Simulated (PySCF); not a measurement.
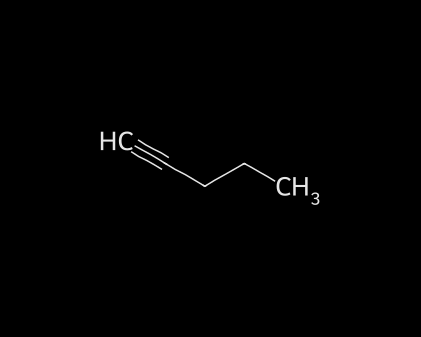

Simulated data, not a measurement (program: PySCF).

2D structure.

Question: Give its SMILES.

Answer: C#CCCC

Question: Give the formula, hydrogens included.

Answer: C5H8.

Question: An optimisation with PBE0-D3(BJ)/def2-SVP gave a structure of which point group?

Answer: Cs. Other conformers may differ.

The PBE0-D3(BJ)/def2-SVP geometry optimisation behind this (13 atoms in its input) took 42 s of wall time on one thread (processor not recorded).
